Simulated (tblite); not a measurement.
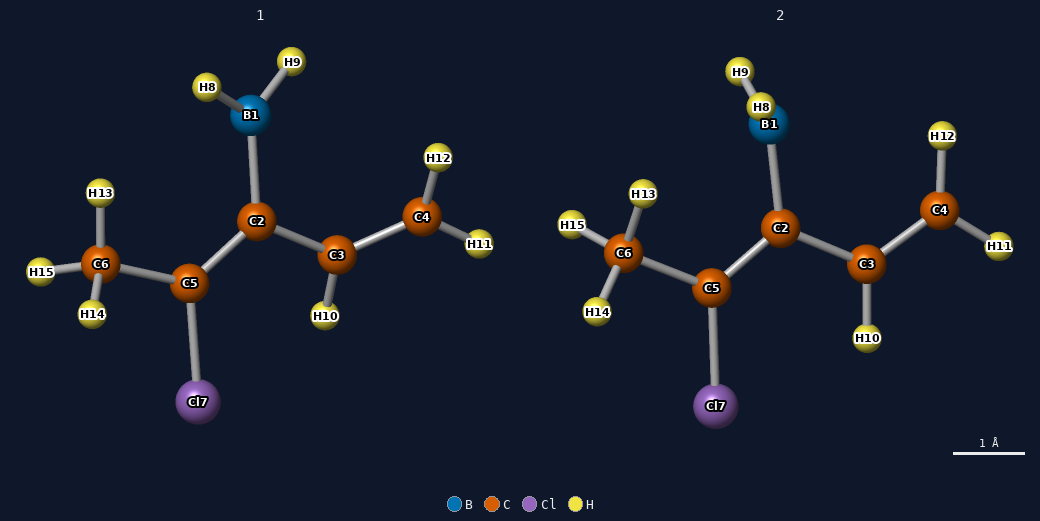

Two geometries of C₅H₈BCl, drawn at one scale. One is the start of a relaxation, the other its converged end. A ball-and-stick model, seen at a tilt.

Level of theory: GFN2-xTB geometry optimisation, gas phase (tblite). 

> Which of the two is the end point?

Structure 1 is the relaxed one. H9 moves most after the best rigid fit: 1.03 Å. Largest moves by element: H 1.03 Å, C 0.28 Å, B 0.19 Å, Cl 0.11 Å. Among the contacts that change: C6–H13 1.125 → 1.084 Å, C2–C5 1.317 → 1.352 Å, B1–H9 1.189 → 1.168 Å, C4–H11 1.095 → 1.077 Å. Among the angles between lasting bonds that change: C2–C5–C6 119.2° → 127.9°, C3–C4–H11 115.3° → 121.6°, H14–C6–H15 113.5° → 107.5°. Groups turn about B1–C2 by about 50°, C2–C3 by about 30°, C5–C6 by about 20°. Over 92 geometry steps the energy falls by 37.9 kJ/mol. The run took 0.58 s on 1 thread of Arm Neoverse V1, on a shared host.
